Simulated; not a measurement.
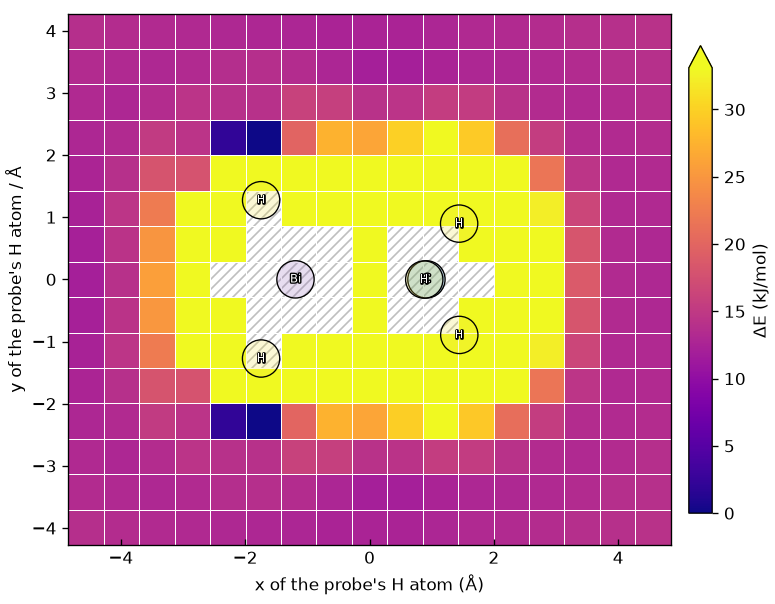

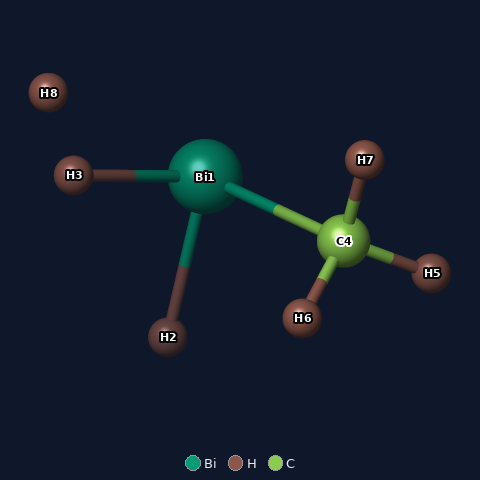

Energy landscape of CH₅Bi with the probe H. 
- The probe is moved over the molecule's main plane.
- Coordinates scanned: (1) x of the probe's H atom; (2) y of the probe's H atom.
- Nothing is relaxed (molecule and probe rigid).
- The scan uses a 17 × 15 grid. At 19 points there is no value (left out of the scan, as a rule where atoms come close).
- Points are written as (first, second).
- All energies are given in kJ/mol relative to the lowest grid point.
- Energies and slopes of some neighbouring points disagree (a jump in structure or state, or too coarse a mesh).
- Method: UKS PBE0-D4/def2-SVPD.

The picture shows one coloured cell a grid point, labelled circles for the molecule's atoms, projected on the plane, one colour for all values above the top of the scale, hatched blanks where no value was computed. The second picture is the structure at the lowest point.

### Describe this landscape.

The lowest grid point is at (−1.71 Å, 2.28 Å) [nearest 1 H at 1.04 Å]. The same energy is found at (−1.71 Å, −2.28 Å) [nearest 1 H at 1.04 Å]. The highest grid point, (1.14 Å, 1.14 Å) [nearest 1 H at 0.53 Å], lies 600 kJ/mol above the lowest.

Each point was launched as `dft run input.yaml --threads 1 --pin off --max-ram 2560MiB --backend cpu --events-out ev --progress --plain --runs-dir out`. Time for the 236 points that were run: 47 min on 1 thread of Arm Neoverse N1, on a shared host.
